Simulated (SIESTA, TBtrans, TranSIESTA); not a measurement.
# Au(111) with the stacking steps - + - + -: electron transport, part 2 of 4

Aim: how much does the transmission of Au(111) with the stacking steps - + - + - hang on the level of theory, and what does each level cost? The current runs along the third cell vector; the first and last atoms are layers of the leads.

SIESTA 5.4.2, TranSIESTA 5.4.2 and TBtrans 5.4.2; PBE, numerical atomic orbitals (DZP), PseudoDojo norm-conserving files converted to PSML; other levels are named step by step (the session's first sound run).

So far. Step 2 (One principal layer of the lead): SIESTA lists orbital radii in bohr. The longest on the lead's atoms, 6.13 bohr, is 3.24 Å, so two such orbitals overlap up to 6.49 Å; the nearest atoms of layers two apart are 9.78 Å apart. The projectors of the pseudopotentials let the Hamiltonian reach a little farther than the overlap. Step 3 (The junction at zero bias, case PBE, DZP): The open region is not held to a fixed charge; it ends 0.0023 electron over neutrality, which is small.

### 4. Transmission at zero bias, case PBE, DZP

This step: PBE, numerical atomic orbitals (DZP), PseudoDojo norm-conserving files converted to PSML; open system by non-equilibrium Green functions (TBtrans 5.4.2).

With the Hamiltonian fixed, the transmission follows on an energy grid along the real axis; no further self-consistency is needed.

File TBT.fdf:

```
TS.Voltage 0 eV
%block TBT.k
  18 0 0 0.0
  0 18 0 0.0
  0 0 1 0.0
%endblock TBT.k
%block TBT.Contour.line
  from -1.02 eV to 1.02 eV
  delta 0.04 eV
  method mid-rule
%endblock TBT.Contour.line
TBT.T.Bulk true
TBT.DOS.Gf true
TBT.T.Eig 0
TBT.Elecs.Eta 0.0001 eV
%include DEV.fdf
```

Launch:

```
$ OMP_NUM_THREADS=1 mpirun -n 4 tbtrans TBT.fdf > dzp.tbt0.out
```

Log:

```text
[set-up: chosen lines alone; mixer, timer, moment and ruler lines and repeats of a warning are left out throughout]
                           *  WELCOME TO TBtrans  *
reinit: Reading from file TBT.fdf
reinit: System Label: DEV
tbt: Number of transport k-points = 164
tbt: Electronic temperature (reference)             =  300.0000 K
tbt: No applied bias
tbt:           >> Electrodes <<
tbt: >> Left
tbt:   Chemical shift                               =    0.000000 eV
tbt:   Electronic temperature                       =  300.000000 K
tbt:   Electrode self-energy imaginary Eta          =  0.1000E-03 eV
tbt: >> Right
tbt:   Chemical shift                               =    0.000000 eV
tbt:   Electronic temperature                       =  300.000000 K
tbt:   Electrode self-energy imaginary Eta          =  0.1000E-03 eV
ts:              >> TBtrans contour <<
 Left principal cell is perfect!
 Right principal cell is perfect!
Region (12): [A]-device
  [ 4 -- 15 ]
  [ 1 -- 3 ]
  [ 4 -- 5 ]
  [ 16 -- 18 ]
  [ 14 -- 15 ]
Region (7): [TRI] device region
tbt: [memory] sum of electrode and sparse: 4.367 MB
tbt: Estimated file size of DEV.TBT.nc: 11.017 MB
[...]
Currents (ensure entire Fermi function window):
Left -> Right, V [V] / I [A]:  0.00000     V /  0.00000     A
Left -> Right, V [V] / P [W]:  0.00000     V /  0.00000     W
```

Wall time 51 s (4 MPI ranks of Arm Neoverse V1, shared host); peak memory 0.18 GiB.

This step gave:

| Property | Result |
| --- | --- |
| transmission at the Fermi level | 0.7597 |
| open channels of the lead | 0.8053 |
| conductance | 0.7610 G₀ |
| conductance per area | 7.83e14 S/m² |

One spin. The transmission by energy, zero at the Fermi level:

```
energy (eV)  transmission
     -1.000         0.634
     -0.880         0.648
     -0.760         0.648
     -0.640         0.669
     -0.520         0.662
     -0.400         0.662
     -0.280         0.705
     -0.160         0.741
     -0.040         0.756
      0.000         0.760
      0.040         0.764
      0.160         0.796
      0.280         0.795
      0.400         0.794
      0.520         0.782
      0.640         0.829
      0.760         0.842
      0.880         0.876
      1.000         0.876
```

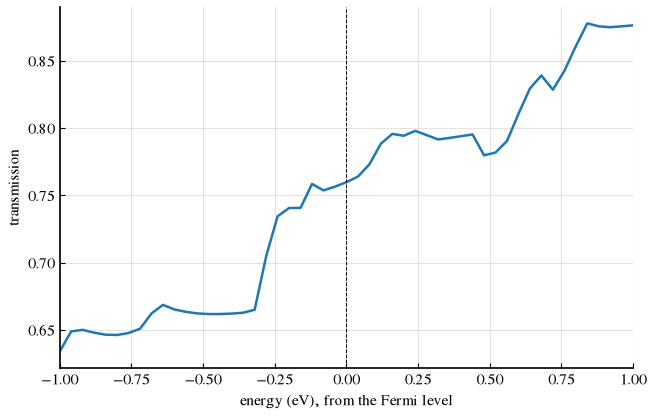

Transmission against energy.

At the mean Fermi level; k in fractions of b1, b2. Transmission by k, the first 40 of 164 rows:

```
      k1         k2    weight         t
 -0.4444   1.98e-17  0.006173    0.9991
 -0.3889  -1.18e-17  0.006173    0.9999
 -0.3333   2.73e-17  0.006173    0.9998
 -0.2778   9.77e-18  0.006173    0.9999
 -0.2222   9.89e-18  0.006173    0.9999
 -0.1667   1.37e-17  0.006173    0.9999
 -0.1111   4.95e-18  0.006173    0.9995
-0.05556   2.47e-18  0.006173   3.61e-9
       0          0  0.003086  3.03e-11
     0.5   1.93e-17  0.003086    0.0484
 -0.4444    0.05556  0.006173   0.03579
 -0.3889    0.05556  0.006173    0.9994
 -0.3333    0.05556  0.006173    0.9998
 -0.2778    0.05556  0.006173    0.9998
 -0.2222    0.05556  0.006173    0.9999
 -0.1667    0.05556  0.006173    0.9999
 -0.1111    0.05556  0.006173    0.9998
-0.05556    0.05556  0.006173    0.9989
       0    0.05556  0.006173   3.61e-9
 0.05556    0.05556  0.006173   3.61e-9
  0.1111    0.05556  0.006173    0.9989
  0.1667    0.05556  0.006173    0.9999
  0.2222    0.05556  0.006173    0.9999
  0.2778    0.05556  0.006173    0.9999
  0.3333    0.05556  0.006173    0.9998
  0.3889    0.05556  0.006173    0.9999
  0.4444    0.05556  0.006173    0.9994
     0.5    0.05556  0.006173   0.03572
 -0.4444     0.1111  0.006173  6.30e-16
 -0.3889     0.1111  0.006173    0.9728
 -0.3333     0.1111  0.006173    0.9999
 -0.2778     0.1111  0.006173    0.9995
 -0.2222     0.1111  0.006173    0.9999
 -0.1667     0.1111  0.006173    0.9999
 -0.1111     0.1111  0.006173    0.9999
-0.05556     0.1111  0.006173    0.9999
       0     0.1111  0.006173    0.9995
 0.05556     0.1111  0.006173    0.9989
  0.1111     0.1111  0.006173    0.9995
  0.1667     0.1111  0.006173    0.9998
```

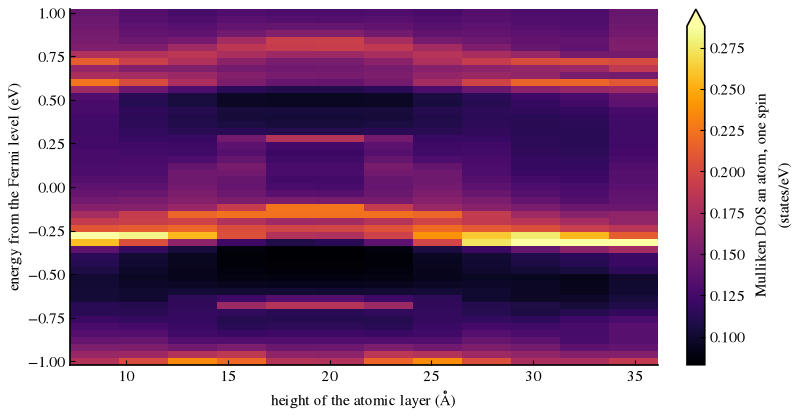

Mulliken DOS an atom, one spin over height of the atomic layer and energy from the Fermi level.

One spin. The open channels of the lead by energy, zero at the Fermi level:

```
energy (eV)  open channels of the lead
     -1.000                      0.669
     -0.800                      0.670
     -0.600                      0.676
     -0.400                      0.713
     -0.200                      0.824
      0.000                      0.805
      0.200                      0.805
      0.400                      0.805
      0.600                      0.861
      0.800                      0.879
      1.000                      0.879
```

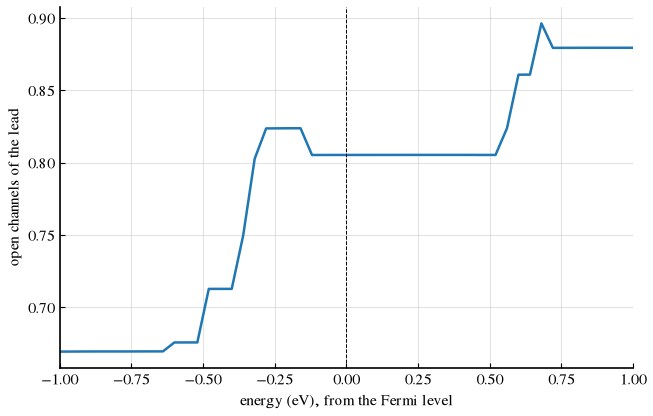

Open channels of the lead, plotted against energy.

One spin; device region. The density of states, device by energy, zero at the Fermi level; read off at these points:

```
energy (eV)  density of states, device (states/eV)
     -1.000                                   2.40
     -0.840                                   1.52
     -0.680                                   1.58
     -0.520                                   1.12
     -0.400                                   1.19
     -0.320                                   2.93
     -0.240                                   2.45
     -0.160                                   2.38
     -0.080                                   1.79
      0.000                                   1.64
      0.080                                   1.61
      0.240                                   1.49
      0.400                                   1.33
      0.520                                   1.34
      0.600                                   2.20
      0.680                                   1.92
      0.720                                   2.19
      0.840                                   1.91
      1.000                                   1.58
```

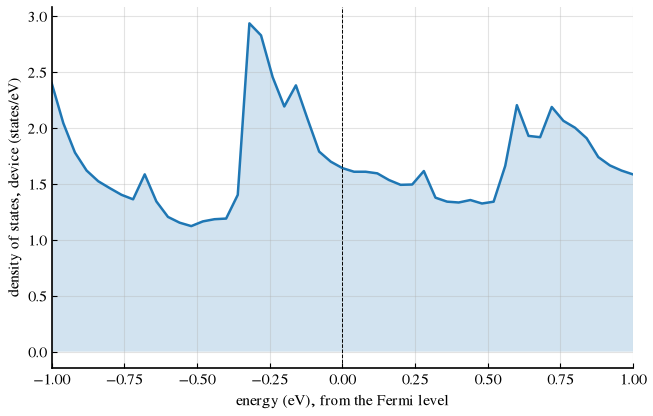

Density of states, device against energy.

The conductance is 0.761 G0. By hand: With G0 = 2e²/h = 77.48 µS, G = 0.761 × 77.48 µS = 59.0 µS, a resistance of 17.0 kΩ a cell. Per area that is a resistance of 0.00128 Ω µm², or 0.0704 fΩ m² once the contact resistance of the lead's 0.8054 channels (thermal mean) is taken off.

### 5. The junction at zero bias, case basis TZP, energy shift 0.002 Ry

This step: PBE, numerical atomic orbitals (TZP), PseudoDojo norm-conserving files converted to PSML; open system by non-equilibrium Green functions (TranSIESTA 5.4.2).

Changed here: basis TZP, energy shift 0.002 Ry. A smaller basis is cheaper as a rule and a larger one more complete; the conductance shows what that is worth. The electrode was run again at this level first.

File DEV.fdf:

```
SystemLabel DEV
NumberOfAtoms 18
NumberOfSpecies 1
%block ChemicalSpeciesLabel
  1 79 Au
%endblock ChemicalSpeciesLabel
LatticeConstant 1.0 Ang
%block LatticeVectors
  2.948635 0.000000 0.000000
  1.474318 2.553593 0.000000
  0.000000 0.000000 43.335911
%endblock LatticeVectors
AtomicCoordinatesFormat Ang
%block AtomicCoordinatesAndAtomicSpecies
  0.000000 0.000000 1.203775 1
  1.474318 0.851198 3.611326 1
  2.948635 1.702395 6.018877 1
  0.000000 0.000000 8.426427 1
  1.474318 0.851198 10.833978 1
  2.948635 1.702395 13.241528 1
  1.474318 0.851198 15.649079 1
  2.948635 1.702395 18.056630 1
  1.474318 0.851198 20.464180 1
  2.948635 1.702395 22.871731 1
  1.474318 0.851198 25.279282 1
  2.948635 1.702395 27.686832 1
  0.000000 0.000000 30.094383 1
  1.474318 0.851198 32.501933 1
  2.948635 1.702395 34.909484 1
  0.000000 0.000000 37.317035 1
  1.474318 0.851198 39.724585 1
  2.948635 1.702395 42.132136 1
%endblock AtomicCoordinatesAndAtomicSpecies
XC.Functional GGA
XC.Authors PBE
PAO.BasisSize TZP
PAO.EnergyShift 0.002 Ry
PAO.SplitNorm 0.15
Mesh.Cutoff 300 Ry
ElectronicTemperature 300 K
Spin non-polarized
MaxSCFIterations 200
SCF.MustConverge true
SCF.DM.Tolerance 0.002
SCF.H.Tolerance 0.03 eV
TS.SCF.DM.Tolerance 0.0001
TS.SCF.H.Tolerance 2.205e-04 Ry
SCF.Mixer.Method Pulay
SCF.Mixer.Weight 0.05
SCF.Mixer.History 10
WriteMullikenPop 1
%block kgrid.MonkhorstPack
  10 0 0 0.0
  0 10 0 0.0
  0 0 2 0.0
%endblock kgrid.MonkhorstPack
%block TS.Elecs
  Left
  Right
%endblock TS.Elecs
%block TS.Elec.Left
  HS ELEC.TSHS
  DM-init bulk
  chemical-potential Left
  semi-inf-direction -A3
  electrode-position 1
  bulk true
  Eta 0.0001 eV
  Out-of-core true
  tbt.Out-of-core false
%endblock TS.Elec.Left
%block TS.Elec.Right
  HS ELEC.TSHS
  DM-init bulk
  chemical-potential Right
  semi-inf-direction +A3
  electrode-position end -1
  bulk true
  Eta 0.0001 eV
  Out-of-core true
  tbt.Out-of-core false
%endblock TS.Elec.Right
%block TS.ChemPots
  Left
  Right
%endblock TS.ChemPots
%block TS.ChemPot.Left
  mu V/2
  contour.eq
    begin
      C-Left
      T-Left
    end
%endblock TS.ChemPot.Left
%block TS.Contour.C-Left
  part circle
  from -130.0 eV + V/2 to -10 kT + V/2
  points 40
  method g-legendre
%endblock TS.Contour.C-Left
%block TS.Contour.T-Left
  part tail
  from prev to inf
  points 10
  method g-fermi
%endblock TS.Contour.T-Left
%block TS.ChemPot.Right
  mu -V/2
  contour.eq
    begin
      C-Right
      T-Right
    end
%endblock TS.ChemPot.Right
%block TS.Contour.C-Right
  part circle
  from -130.0 eV - V/2 to -10 kT - V/2
  points 40
  method g-legendre
%endblock TS.Contour.C-Right
%block TS.Contour.T-Right
  part tail
  from prev to inf
  points 10
  method g-fermi
%endblock TS.Contour.T-Right
TS.Elecs.Neglect.Principal true
TS.Contours.Eq.Pole 2.5 eV
%block TS.Contours.nEq
  neq
%endblock TS.Contours.nEq
%block TS.Contour.nEq.neq
  part line
  from -|V|/2 - 5 kT to |V|/2 + 5 kT
  delta 0.02 eV
  method mid-rule
%endblock TS.Contour.nEq.neq
Diag.ParallelOverK true
SaveElectrostaticPotential true
DM.UseSaveDM true
SolutionMethod transiesta
TS.Voltage 0 eV
TS.SCF.dQ.Converge false
TS.Contours.nEq.Eta 0.005 eV
```

Launch:

```
$ OMP_NUM_THREADS=1 mpirun -n 4 siesta DEV.fdf > long.scf0.out
```

Log:

```text
[...]
initatomlists: Number of atoms, orbitals, and projectors:     18   450   450
siesta: k-grid: Number of k-points = 116
ts: Voltage                                         =    0.0000 Volts
Attempting to read DM, EDM from TSDE file... Failed...
Attempting to read DM from file... Failed...
InitMesh: MESH = 30 x 30 x 480 = 432000
[...]
iscf     Eharris(eV)        E_KS(eV)     FreeEng(eV)     dDmax    Ef(eV) dHmax(eV)
[...]
ts-scf:   16   -79920.571846   -79920.582884   -79920.582884  0.000304 -3.803574  0.003818
[...]
ts-scf:   18   -79920.581369   -79920.580331   -79920.580331  0.000150 -3.803574  0.002381
ts-q:   227.899    56.901     0.101    56.901     0.102  0.273E-02
ts-scf:   19   -79920.580215   -79920.580251   -79920.580251  0.000069 -3.803574  0.001111
[...]
SCF Convergence by DM+H criterion
max |DM_out - DM_in|         :     0.0000693737
max |H_out - H_in|      (eV) :     0.0011105151
     Q(TS) - Q(dev)          :     0.0027268442
SCF cycle converged after 19 iterations
Total charge                  [Q]  :    342.00273
Excess charge                [dQ]  :  2.72684E-03
siesta:         Total =  -72582.067320
siesta:         Fermi =      -3.803574
Job completed
```

Elapsed: 9 min, on 4 MPI ranks; peak memory 1.2 GiB.

The open region is not held to a fixed charge; it ends 0.0027 electron over neutrality, which is small.

### 6. Transmission at zero bias, case basis TZP, energy shift 0.002 Ry

This step: PBE, numerical atomic orbitals (TZP), PseudoDojo norm-conserving files converted to PSML; open system by non-equilibrium Green functions (TBtrans 5.4.2).

TBT.fdf is that of step 4.

Launch:

```
$ OMP_NUM_THREADS=1 mpirun -n 4 tbtrans TBT.fdf > long.tbt0.out
```

Log:

```text
[set-up: chosen lines alone; mixer, timer, moment and ruler lines and repeats of a warning are left out throughout]
                           *  WELCOME TO TBtrans  *
reinit: Reading from file TBT.fdf
reinit: System Label: DEV
tbt: Number of transport k-points = 164
tbt: Electronic temperature (reference)             =  300.0000 K
tbt: No applied bias
tbt:           >> Electrodes <<
tbt: >> Left
tbt:   Chemical shift                               =    0.000000 eV
tbt:   Electronic temperature                       =  300.000000 K
[...]
tbt:   Electronic temperature                       =  300.000000 K
tbt:   Electrode self-energy imaginary Eta          =  0.1000E-03 eV
ts:              >> TBtrans contour <<
 Left principal cell is perfect!
 Right principal cell is perfect!
Region (12): [A]-device
  [ 4 -- 15 ]
  [ 1 -- 3 ]
  [ 4 -- 6 ]
  [ 16 -- 18 ]
  [ 13 -- 15 ]
Region (5): [TRI] device region
tbt: [memory] sum of electrode and sparse: 11.331 MB
tbt: Estimated file size of DEV.TBT.nc: 14.464 MB
[...]
Currents (ensure entire Fermi function window):
Left -> Right, V [V] / I [A]:  0.00000     V /  0.00000     A
Left -> Right, V [V] / P [W]:  0.00000     V /  0.00000     W
```

It took 2 min on 4 MPI ranks; peak memory 0.21 GiB.

One spin. Transmission against energy, zero at the Fermi level:

```
energy (eV)  transmission
     -1.000         0.638
     -0.880         0.647
     -0.760         0.649
     -0.640         0.669
     -0.520         0.663
     -0.400         0.662
     -0.280         0.715
     -0.160         0.759
     -0.040         0.757
      0.000         0.760
      0.040         0.764
      0.160         0.795
      0.280         0.795
      0.400         0.796
      0.520         0.782
      0.640         0.833
      0.760         0.856
      0.880         0.877
      1.000         0.877
```

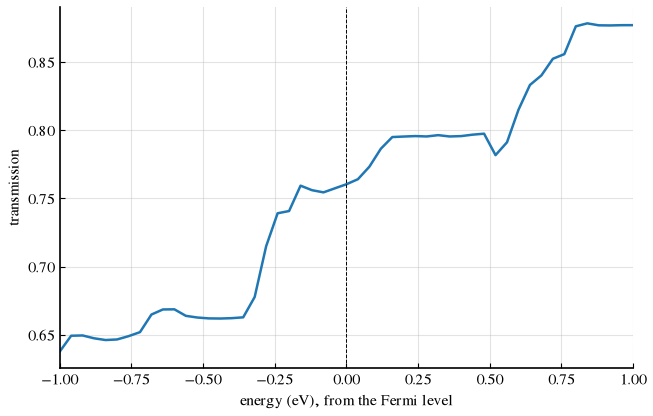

Transmission against energy.

The conductance is 0.762 G0, within 0.5 % of that of the case PBE, DZP. Per area that is a resistance of 0.00128 Ω µm², or 0.0694 fΩ m² once the contact resistance of the lead's 0.8054 channels (thermal mean) is taken off.

### 7. Self-consistent junction, 0 V, case basis SZP

This step: PBE, numerical atomic orbitals (SZP), PseudoDojo norm-conserving files converted to PSML; open system by non-equilibrium Green functions (TranSIESTA 5.4.2).

Changed here: basis SZP. A smaller basis is cheaper as a rule and a larger one more complete; the conductance shows what that is worth. The electrode was run again at this level first.

DEV.fdf: that of step 5 with these lines changed.

```diff
@@ -35,4 +35,4 @@
 XC.Authors PBE
-PAO.BasisSize TZP
-PAO.EnergyShift 0.002 Ry
+PAO.BasisSize SZP
+PAO.EnergyShift 0.01 Ry
 PAO.SplitNorm 0.15
```

Launch:

```
$ OMP_NUM_THREADS=1 mpirun -n 4 siesta DEV.fdf > szp.scf0.out
```

Log:

```text
[...]
initatomlists: Number of atoms, orbitals, and projectors:     18   234   450
siesta: k-grid: Number of k-points = 116
ts: Voltage                                         =    0.0000 Volts
Attempting to read DM, EDM from TSDE file... Failed...
Attempting to read DM from file... Failed...
InitMesh: MESH = 30 x 30 x 480 = 432000
[...]
iscf     Eharris(eV)        E_KS(eV)     FreeEng(eV)     dDmax    Ef(eV) dHmax(eV)
[...]
ts-scf:   10   -79867.056859   -79867.057656   -79867.057656  0.000051 -2.843535  0.025565
[...]
ts-scf:   12   -79867.058100   -79867.057397   -79867.057397  0.000050 -2.843535  0.004076
ts-q:   227.455    56.454     0.547    56.454     0.547  0.235E-02
ts-scf:   13   -79867.057375   -79867.057418   -79867.057418  0.000008 -2.843535  0.001005
[...]
SCF Convergence by DM+H criterion
max |DM_out - DM_in|         :     0.0000082300
max |H_out - H_in|      (eV) :     0.0010053161
     Q(TS) - Q(dev)          :     0.0023457240
SCF cycle converged after 13 iterations
Total charge                  [Q]  :    342.00235
Excess charge                [dQ]  :  2.34572E-03
siesta:         Total =  -72557.975095
siesta:         Fermi =      -2.843535
Job completed
```

Elapsed: 87 s, on 4 MPI ranks; peak memory 0.8 GiB.

The open region is not held to a fixed charge; it ends 0.0024 electron over neutrality, which is small.

### 8. T(E) at 0 V, case basis SZP

This step: PBE, numerical atomic orbitals (SZP), PseudoDojo norm-conserving files converted to PSML; open system by non-equilibrium Green functions (TBtrans 5.4.2).

TBT.fdf is that of step 6.

Launch:

```
$ OMP_NUM_THREADS=1 mpirun -n 4 tbtrans TBT.fdf > szp.tbt0.out
```

Log:

```text
[set-up: chosen lines alone; mixer, timer, moment and ruler lines and repeats of a warning are left out throughout]
                           *  WELCOME TO TBtrans  *
reinit: Reading from file TBT.fdf
reinit: System Label: DEV
tbt: Number of transport k-points = 164
tbt: Electronic temperature (reference)             =  300.0000 K
tbt: No applied bias
tbt:           >> Electrodes <<
tbt: >> Left
tbt:   Chemical shift                               =    0.000000 eV
tbt:   Electronic temperature                       =  300.000000 K
[...]
tbt:   Electronic temperature                       =  300.000000 K
tbt:   Electrode self-energy imaginary Eta          =  0.1000E-03 eV
ts:              >> TBtrans contour <<
 Left principal cell is perfect!
 Right principal cell is perfect!
Region (12): [A]-device
  [ 4 -- 15 ]
  [ 1 -- 3 ]
  [ 4 -- 5 ]
  [ 16 -- 18 ]
  [ 14 -- 15 ]
Region (7): [TRI] device region
tbt: [memory] sum of electrode and sparse: 2.666 MB
tbt: Estimated file size of DEV.TBT.nc: 7.570 MB
[...]
Currents (ensure entire Fermi function window):
Left -> Right, V [V] / I [A]:  0.00000     V /  0.00000     A
Left -> Right, V [V] / P [W]:  0.00000     V /  0.00000     W
```

Run time: 21 s. Hardware: 4 MPI ranks; peak memory 0.19 GiB.

One spin. Table of transmission by energy, zero at the Fermi level:

```
energy (eV)  transmission
     -1.000         0.650
     -0.800         0.650
     -0.600         0.665
     -0.400         0.663
     -0.200         0.725
      0.000         0.762
      0.200         0.798
      0.400         0.776
      0.600         0.784
      0.800         0.853
      1.000         0.875
```

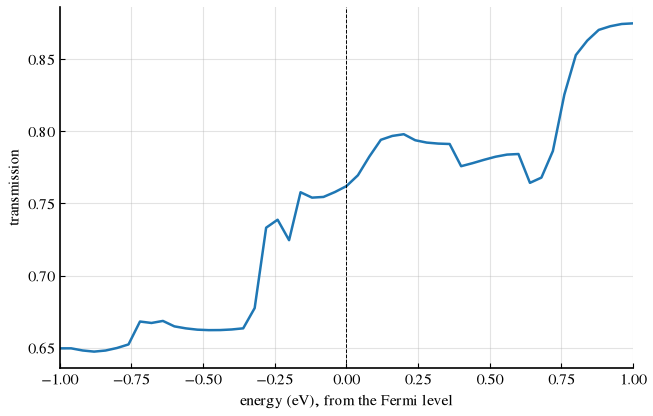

Transmission against energy.

The conductance is 0.764 G0, within 0.5 % of that of the case PBE, DZP. By hand: Mott's formula S = −(π²k²T/3e) d ln T/dE has the factor 7.33 µV/K × eV at 300 K; T(−0.05 eV) = 0.7571 and T(+0.05 eV) = 0.7728 give a slope of 0.205 per eV and S ≈ -1.50 µV/K, against -1.53 from the full integral. Per area that is a resistance of 0.00127 Ω µm², or 0.0648 fΩ m² once the contact resistance of the lead's 0.8053 channels (thermal mean) is taken off.

### 9. Self-consistent junction, 0 V, case two zetas on s and p semicore shells

This step: PBE, numerical atomic orbitals (DZP), PseudoDojo norm-conserving files converted to PSML; open system by non-equilibrium Green functions (TranSIESTA 5.4.2).

Changed here: two zetas on s and p semicore shells. A second zeta on the semicore shells lowers the energy and can shift d bands. The electrode was run again at this level first.

DEV.fdf: that of step 7 with these lines changed.

```diff
@@ -35,3 +35,3 @@
 XC.Authors PBE
-PAO.BasisSize SZP
+PAO.BasisSize DZP
 PAO.EnergyShift 0.01 Ry
@@ -51,2 +51,13 @@
 WriteMullikenPop 1
+%block PAO.Basis
+Au 4
+  n=5 0 2
+    0.0 0.0
+  n=6 0 2 P 1
+    0.0 0.0
+  n=5 1 2
+    0.0 0.0
+  n=5 2 2
+    0.0 0.0
+%endblock PAO.Basis
 %block kgrid.MonkhorstPack
```

Launch:

```
$ OMP_NUM_THREADS=1 mpirun -n 4 siesta DEV.fdf > semicore.scf0.out
```

Log:

```text
[...]
initatomlists: Number of atoms, orbitals, and projectors:     18   414   450
siesta: k-grid: Number of k-points = 116
ts: Voltage                                         =    0.0000 Volts
Attempting to read DM, EDM from TSDE file... Failed...
Attempting to read DM from file... Failed...
InitMesh: MESH = 30 x 30 x 480 = 432000
[...]
iscf     Eharris(eV)        E_KS(eV)     FreeEng(eV)     dDmax    Ef(eV) dHmax(eV)
[...]
ts-scf:   10   -79923.605752   -79923.611784   -79923.611784  0.000138 -2.822037  0.011707
[...]
ts-scf:   12   -79923.606790   -79923.609710   -79923.609710  0.000159 -2.822037  0.001970
ts-q:   227.687    56.689     0.313    56.689     0.313  0.221E-02
ts-scf:   13   -79923.608290   -79923.609000   -79923.609000  0.000050 -2.822037  0.001301
[...]
SCF Convergence by DM+H criterion
max |DM_out - DM_in|         :     0.0000495449
max |H_out - H_in|      (eV) :     0.0013005570
     Q(TS) - Q(dev)          :     0.0022054129
SCF cycle converged after 13 iterations
Total charge                  [Q]  :    342.00221
Excess charge                [dQ]  :  2.20541E-03
siesta:         Total =  -72570.512569
siesta:         Fermi =      -2.822037
Job completed
```

Wall time 5.9 min (4 MPI ranks); peak memory 0.92 GiB.

The open region is not held to a fixed charge; it ends 0.0022 electron over neutrality, which is small.

(Part 2 of 4 ends here.)

[Logs are printed without paths, hosts, clocks, repeated set-up lines and the standing remarks that a program may print on its own settings, such as how far it seeks lower states.]

[Hosts, paths, dates, database ids (printed as entryN), source tags and the programs' standing remarks are cut or masked in the printed files.]

[The hand estimate by Mott's formula is printed only where it lies within 25 % of the full integral.]
